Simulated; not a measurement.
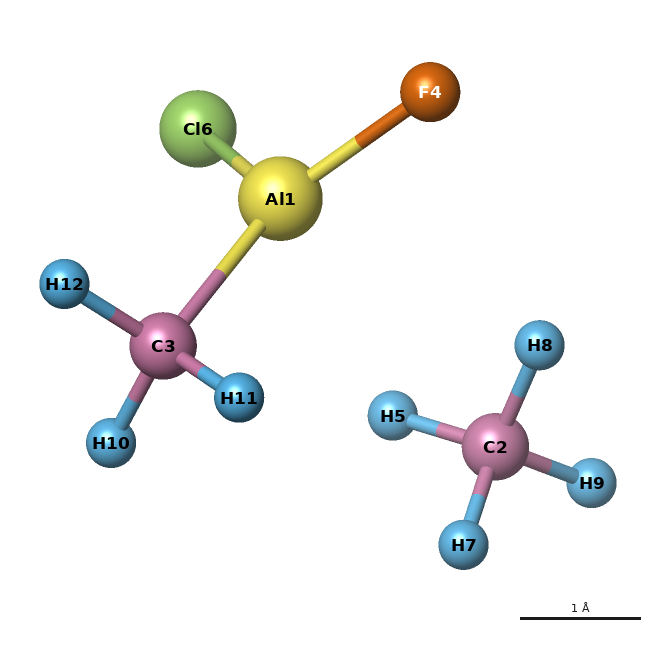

Numbered structure. The geometry was computed by an optimisation with PBE0-D4/def2-TZVP.

What are the angles C3–Al1–F4, C3–Al1–Cl6, F4–Al1–Cl6, Al1–C3–H10, Al1–C3–H11, Al1–C3–H12?

| angle | degrees |
| --- | --- |
| C3–Al1–F4 | 121.3 |
| C3–Al1–Cl6 | 122.2 |
| F4–Al1–Cl6 | 115.4 |
| Al1–C3–H10 | 111.4 |
| Al1–C3–H11 | 111.6 |
| Al1–C3–H12 | 110.1 |

Run time: a run of the PBE0-D4/def2-TZVP calculation behind this (12 atoms in its input) needed 39 s on 8 threads of Arm Neoverse V2. The host was shared, and the program was a development build.
